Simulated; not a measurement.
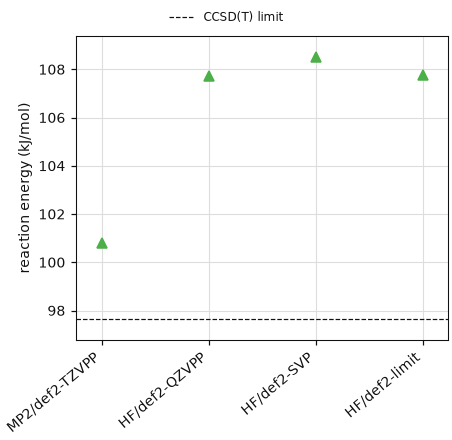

Electronic reaction energy of AlBNH₅O (B[O][AlH][NH2]) + CH₄ (C) → CH₆AlBO (B[O][AlH][CH3]) + NH₃ (N) (SMILES in brackets) at several levels (functionals in def2-TZVPP unless a basis is named), isolated molecules at PBE0-D4 triple-zeta geometries, minima by their frequencies, no zero-point or thermal terms. The line is frozen-core CCSD(T) at the basis limit (MP2 extrapolated from triple and quadruple zeta, plus CCSD(T) less MP2 in a smaller set). The distance of MP2/def2-TZVPP and HF/def2-SVP to the limit includes basis error.

> What range do the values span, the line included?

From 97.6 kJ/mol (CCSD(T) limit) to 108.5 kJ/mol (HF/def2-SVP).

> What do zero-point energy and temperature add?

Zero-point change −1.5 kJ/mol; at 298.15 K and 1 bar the CCSD(T) limit plus thermal terms gives an enthalpy of reaction of 97.0 and a free energy of 91.4 kJ/mol (harmonic PBE0-D4 modes, ideal gas).

Note: one conformer of each flexible molecule.
